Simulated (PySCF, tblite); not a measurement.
# C₆H₁₅B₂NO: geometry, infrared bands and NMR shifts

Aim: predict the infrared bands and NMR shifts of C₆H₁₅B₂NO (`CCC#[N+][BH2-]OCB(C)C`).

Computed with tblite 0.8.0 and PySCF 2.14.0, with density-fitted response routines of our own, on a single molecule in the gas phase. Atoms count from 0, in the outputs and in this text.

**1. The starting structure**

25 atoms, charge 0, multiplicity 1; geometry from: force field or distance geometry start.

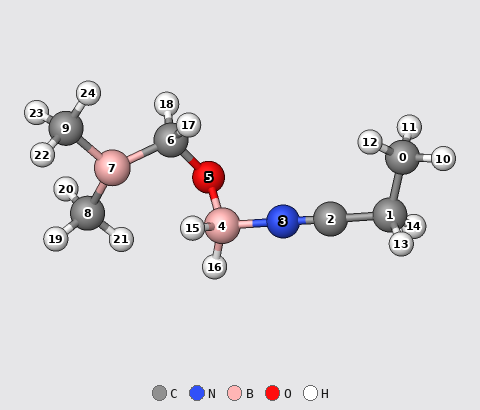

As it starts; carbon grey, nitrogen blue, boron pink, oxygen red, hydrogen white, atoms numbered; sticks join atoms by distance.

**2. Optimising the geometry with GFN2-xTB**

Job settings and geometry (Å):

```
{"job": {"kind": "relax", "xc": "GFN2-xTB", "basis": "xTB"}, "charge": 0, "multiplicity": 1}
C      4.501300     0.595300     0.342900
C      4.094200    -0.831700     0.488000
C      2.646700    -0.929400     0.422700
N      1.484200    -1.002400     0.334600
B     -0.010000    -1.121200     0.226700
O     -0.434700    -0.366100    -0.958300
C     -1.210500     0.745900    -0.669700
B     -2.553600     0.390700     0.097000
C     -3.317700    -0.948600    -0.312700
C     -3.517700     1.614100     0.487000
H      5.545900     0.701400     0.724200
H      4.550300     0.919300    -0.712200
H      3.859100     1.281800     0.971800
H      4.477800    -1.157600     1.494000
H      4.510400    -1.487000    -0.307200
H     -0.562600    -0.743600     1.208700
H     -0.317500    -2.269100     0.030600
H     -0.637500     1.419100     0.010700
H     -1.398600     1.268700    -1.620800
H     -3.995700    -1.234600     0.530700
H     -3.935200    -0.682000    -1.190300
H     -2.595500    -1.738500    -0.517400
H     -3.977000     1.362200     1.465500
H     -4.325300     1.700600    -0.301800
H     -2.891800     2.536700     0.543300
```

Started as:

```console
$ OMP_NUM_THREADS=1 python probes_run.py task.json out
```

The driver reads the jobs from task.json and runs them one after another.

The log of the run:

```text
step      E/eV     max force
  0    -813.37080    2.448
  1    -813.60946    5.609
  2    -813.75811    3.553
  3    -813.94303    0.815
  4    -814.00560    0.571
  5    -814.04302    0.552
  6    -814.07870    0.389
  7    -814.10636    0.454
  8    -814.13056    0.345
  9    -814.14502    0.264
 10    -814.15429    0.219
 11    -814.16263    0.315
 12    -814.17118    0.354
 13    -814.17950    0.269
 14    -814.18733    0.169
 15    -814.19452    0.167
 16    -814.20081    0.193
 17    -814.20564    0.168
 18    -814.20919    0.106
 19    -814.21197    0.109
 20    -814.21428    0.104
 21    -814.21615    0.094
 22    -814.21762    0.087
 23    -814.21893    0.079
 24    -814.22021    0.086
 25    -814.22132    0.085
 26    -814.22231    0.079
 27    -814.22348    0.084
 28    -814.22512    0.107
 29    -814.22729    0.135
 30    -814.22973    0.112
 31    -814.23203    0.102
 32    -814.23407    0.099
 33    -814.23610    0.127
 34    -814.23830    0.120
 35    -814.24054    0.104
 36    -814.24275    0.106
 37    -814.24489    0.116
 38    -814.24703    0.144
 39    -814.24930    0.148
 40    -814.25184    0.127
 41    -814.25456    0.116
 42    -814.25711    0.124
 43    -814.25908    0.116
 44    -814.26040    0.081
 45    -814.26126    0.090
 46    -814.26151    0.124
 47    -814.26259    0.065
 48    -814.26323    0.054
 49    -814.26398    0.063
 50    -814.26474    0.069
 51    -814.26544    0.059
 52    -814.26588    0.041
 53    -814.26616    0.038
 54    -814.26645    0.041
 55    -814.26677    0.044
 56    -814.26706    0.033
 57    -814.26731    0.037
 58    -814.26758    0.038
 59    -814.26790    0.039
 60    -814.26823    0.037
 61    -814.26847    0.026
 62    -814.26861    0.026
 63    -814.26875    0.028
 64    -814.26896    0.040
 65    -814.26924    0.040
 66    -814.26951    0.036
 67    -814.26973    0.035
 68    -814.26997    0.037
 69    -814.27037    0.045
 70    -814.27099    0.064
 71    -814.27180    0.092
 72    -814.27276    0.115
 73    -814.27396    0.129
 74    -814.27584    0.104
 75    -814.27859    0.125
 76    -814.28176    0.114
 77    -814.28418    0.136
 78    -814.28600    0.101
 79    -814.28807    0.111
 80    -814.29069    0.140
 81    -814.29349    0.105
 82    -814.29548    0.113
 83    -814.29695    0.056
 84    -814.29789    0.093
 85    -814.29880    0.111
 86    -814.29966    0.124
 87    -814.30028    0.049
 88    -814.30072    0.045
 89    -814.30103    0.042
 90    -814.30152    0.047
 91    -814.30176    0.040
 92    -814.30206    0.040
 93    -814.30250    0.039
 94    -814.30312    0.069
 95    -814.30361    0.064
 96    -814.30422    0.068
 97    -814.30489    0.101
 98    -814.30562    0.073
 99    -814.30630    0.060
100    -814.30686    0.052
101    -814.30726    0.044
102    -814.30761    0.054
103    -814.30791    0.039
104    -814.30816    0.028
105    -814.30831    0.023
106    -814.30843    0.022
107    -814.30856    0.033
108    -814.30871    0.039
109    -814.30885    0.025
110    -814.30895    0.034
111    -814.30905    0.021
112    -814.30918    0.034
113    -814.30935    0.046
114    -814.30951    0.034
115    -814.30972    0.032
116    -814.30998    0.036
117    -814.31030    0.055
118    -814.31069    0.054
119    -814.31117    0.041
120    -814.31177    0.041
121    -814.31245    0.051
122    -814.31298    0.064
123    -814.31328    0.041
124    -814.31350    0.029
125    -814.31376    0.037
126    -814.31404    0.075
127    -814.31428    0.057
128    -814.31449    0.033
129    -814.31469    0.032
130    -814.31489    0.041
131    -814.31514    0.030
132    -814.31538    0.040
133    -814.31568    0.045
134    -814.31606    0.043
135    -814.31649    0.058
136    -814.31687    0.061
137    -814.31721    0.046
138    -814.31759    0.058
139    -814.31814    0.063
140    -814.31875    0.075
141    -814.31930    0.082
142    -814.31976    0.071
143    -814.32023    0.091
144    -814.32080    0.079
145    -814.32154    0.046
146    -814.32229    0.044
147    -814.32266    0.059
148    -814.32314    0.057
149    -814.32358    0.048
150    -814.32399    0.033
151    -814.32451    0.043
152    -814.32493    0.059
153    -814.32545    0.039
154    -814.32588    0.041
155    -814.32629    0.045
156    -814.32674    0.056
157    -814.32713    0.039
158    -814.32739    0.032
159    -814.32758    0.042
160    -814.32778    0.050
161    -814.32792    0.022
162    -814.32809    0.036
163    -814.32826    0.058
164    -814.32841    0.046
165    -814.32858    0.026
166    -814.32874    0.026
167    -814.32893    0.065
168    -814.32915    0.058
169    -814.32943    0.075
170    -814.32975    0.044
171    -814.32996    0.041
172    -814.33019    0.032
173    -814.33041    0.045
174    -814.33057    0.038
175    -814.33070    0.028
176    -814.33081    0.023
177    -814.33093    0.026
178    -814.33106    0.031
179    -814.33121    0.034
180    -814.33137    0.035
181    -814.33155    0.026
182    -814.33171    0.023
183    -814.33186    0.031
184    -814.33206    0.033
185    -814.33235    0.048
186    -814.33269    0.036
187    -814.33299    0.040
188    -814.33320    0.043
189    -814.33338    0.033
190    -814.33355    0.027
191    -814.33372    0.016
192    -814.33378    0.019
193    -814.33386    0.022
194    -814.33395    0.036
195    -814.33406    0.028
196    -814.33416    0.025
197    -814.33426    0.022
198    -814.33436    0.020
199    -814.33448    0.020
200    -814.33461    0.027
201    -814.33474    0.049
202    -814.33485    0.023
203    -814.33495    0.035
204    -814.33504    0.020
205    -814.33513    0.018
206    -814.33520    0.021
207    -814.33525    0.026
208    -814.33531    0.016
209    -814.33538    0.019
210    -814.33548    0.021
211    -814.33560    0.026
212    -814.33572    0.023
213    -814.33582    0.023
214    -814.33593    0.025
215    -814.33602    0.023
216    -814.33611    0.018
217    -814.33621    0.020
218    -814.33631    0.021
219    -814.33642    0.020
220    -814.33652    0.019
221    -814.33661    0.031
222    -814.33669    0.028
223    -814.33674    0.021
224    -814.33680    0.015
225    -814.33686    0.017
226    -814.33694    0.028
227    -814.33704    0.035
228    -814.33717    0.038
229    -814.33736    0.035
230    -814.33762    0.034
231    -814.33794    0.035
232    -814.33824    0.046
233    -814.33852    0.058
234    -814.33883    0.044
235    -814.33919    0.050
236    -814.33950    0.029
237    -814.33974    0.024
238    -814.33993    0.025
239    -814.34005    0.022
240    -814.34022    0.026
241    -814.34030    0.017
242    -814.34035    0.011
243    -814.34038    0.031
244    -814.34041    0.010
```

It took 1.7 s on 1 thread of Arm Neoverse V2, shared host.

Step by step: (not every step is listed)

```csv
step,energy from step 0 (eV),largest force (eV/Å)
0,0.0000,2.4477
1,-0.2387,5.6086
2,-0.3873,3.5532
3,-0.5722,0.8152
4,-0.6348,0.5712
5,-0.6722,0.5523
6,-0.7079,0.3888
7,-0.7356,0.4544
8,-0.7598,0.3449
31,-0.8612,0.1015
54,-0.8956,0.0405
77,-0.9134,0.1357
100,-0.9361,0.0520
123,-0.9425,0.0409
146,-0.9515,0.0444
169,-0.9586,0.0747
192,-0.9630,0.0193
215,-0.9652,0.0231
238,-0.9691,0.0254
239,-0.9692,0.0223
240,-0.9694,0.0265
241,-0.9695,0.0170
242,-0.9695,0.0112
243,-0.9696,0.0307
244,-0.9696,0.0097
```

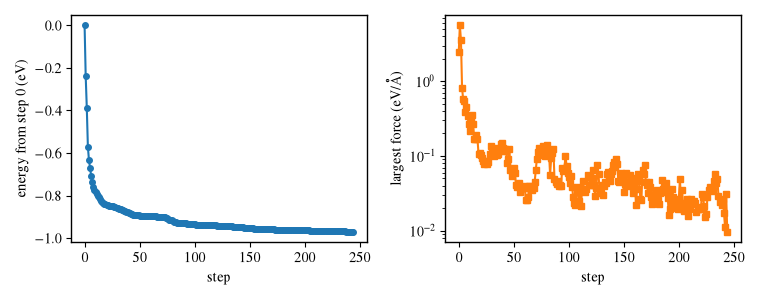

Energy and force, step by step.

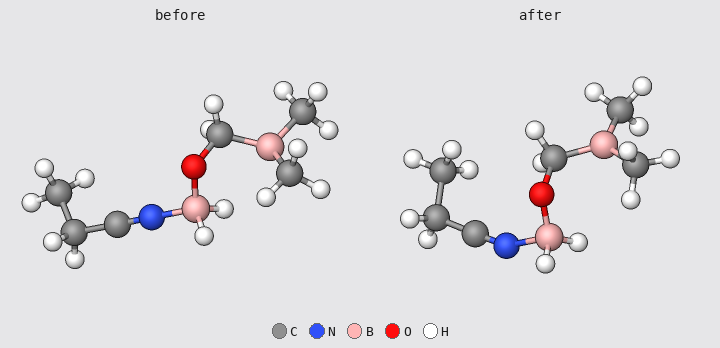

The geometry before (left) and after (right).

Close pairs (by a distance rule), those that changed most:

```
  bond  before (Å)  after (Å)  change (Å)
 N3–B4       1.503      1.627      +0.124
 B4–O5       1.468      1.416      -0.052
C9–H23       1.132      1.088      -0.044
C0–H12       1.131      1.087      -0.044
 C0–C1       1.491      1.532      +0.041
C8–H19       1.119      1.088      -0.031
C1–H13       1.125      1.094      -0.031
C0–H10       1.117      1.087      -0.030
```

The next job starts from the end point, and lists it.

**3. Harmonic vibrations with GFN2-xTB**

Job settings and geometry (Å):

```
{"job": {"kind": "ir", "xc": "GFN2-xTB", "basis": "xTB"}, "charge": 0, "multiplicity": 1}
C      3.273927     1.094089     0.266082
C      3.615077    -0.389362     0.443230
C      2.416567    -1.166897     0.593496
N      1.446031    -1.772381     0.696865
B     -0.106142    -2.054942     0.298598
O     -0.311896    -1.165803    -0.783609
C     -0.652424     0.180772    -0.515089
B     -2.171273     0.483924    -0.152412
C     -3.272092    -0.612344    -0.378834
C     -2.541507     1.918640     0.392444
H      4.187546     1.666496     0.126400
H      2.635787     1.233684    -0.602847
H      2.754965     1.475002     1.142350
H      4.244966    -0.534895     1.325630
H      4.156194    -0.761121    -0.432064
H     -0.659930    -1.827343     1.333503
H     -0.086012    -3.183834    -0.058933
H      0.020569     0.589709     0.259531
H     -0.407585     0.744154    -1.431932
H     -4.237129    -0.388165     0.070436
H     -3.431001    -0.735430    -1.450405
H     -2.936722    -1.585341    -0.026218
H     -2.730582     1.847646     1.463920
H     -3.458726     2.304826    -0.047601
H     -1.759541     2.663063     0.255289
```

The log of the run:

```text
mode    cm-1     km/mol
  1     -13.8      0.61
  2     -13.1      1.12
  3      23.9      2.58
  4      47.6      4.82
  5      53.6      2.43
  6      92.8      1.97
  7      98.5      2.28
  8     123.6      1.43
  9     154.3      1.03
 10     201.9      0.78
 11     222.7     32.69
 12     256.0      7.52
 13     275.1      4.38
 14     284.6      0.24
 15     327.0      1.20
 16     363.9      5.39
 17     438.5     22.10
 18     483.4     18.92
 19     510.0      7.16
 20     656.7      1.54
 21     681.6      2.91
 22     720.2      0.10
 23     802.3     15.44
 24     836.4     13.58
 25     862.8     11.20
 26     867.1     17.27
 27     873.6     87.21
 28     897.9    113.29
 29     909.7     15.73
 30     969.7     25.45
 31    1024.3    215.54
 32    1057.8      7.07
 33    1066.8     81.48
 34    1075.5     22.43
 35    1087.3    153.27
 36    1136.2     79.71
 37    1175.0     79.02
 38    1180.2    159.07
 39    1205.1      0.86
 40    1224.6     45.29
 41    1291.4      5.89
 42    1303.1      4.95
 43    1379.4     47.93
 44    1385.0     17.49
 45    1405.9      3.63
 46    1420.8      5.13
 47    1453.0      6.55
 48    1472.8      0.65
 49    1485.0      4.79
 50    1487.0      6.21
 51    1490.9      1.00
 52    1492.9      6.57
 53    1498.7      1.61
 54    2352.1     62.47
 55    2391.5    195.82
 56    2508.0    202.60
 57    2785.5     76.60
 58    2834.0     50.71
 59    2951.7      6.04
 60    2963.7      8.99
 61    2998.8      2.68
 62    3001.6     44.03
 63    3021.4     29.58
 64    3026.6     42.74
 65    3029.1     60.69
 66    3038.9     13.78
 67    3046.8     25.53
 68    3049.5     19.74
 69    3054.1      9.90
```

It took 0.95 s on 1 thread of Arm Neoverse V2, shared host.

Which atoms move in the most intense modes:

| cm⁻¹ | km/mol | atoms |
| --- | --- | --- |
| 874 | 87.2 | B4 19 %, H15 14 %, O5 10 % |
| 898 | 113.3 | B7 23 %, H20 10 % |
| 1024 | 215.5 | H15 45 %, H16 20 % |
| 1067 | 81.5 | C1 33 %, C0 25 %, H13 12 % |
| 1087 | 153.3 | O5 40 %, C6 24 %, B7 12 % |
| 1180 | 159.1 | H15 29 %, H16 27 %, B7 19 %, B4 11 % |
| 2392 | 195.8 | H15 90 % |
| 2508 | 202.6 | H16 93 % |

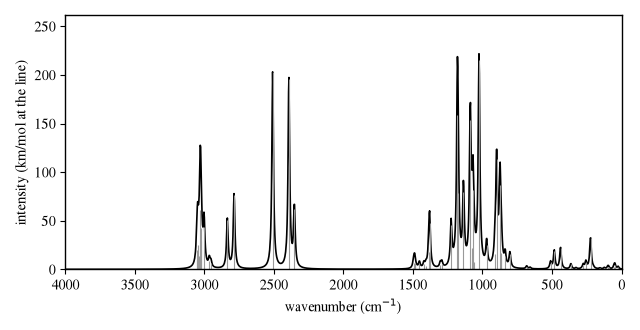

The infrared spectrum from these modes, unscaled. Lines are broadened to a width of 14 cm⁻¹ (Lorentzian).

(Continued in part 2 of 2.)
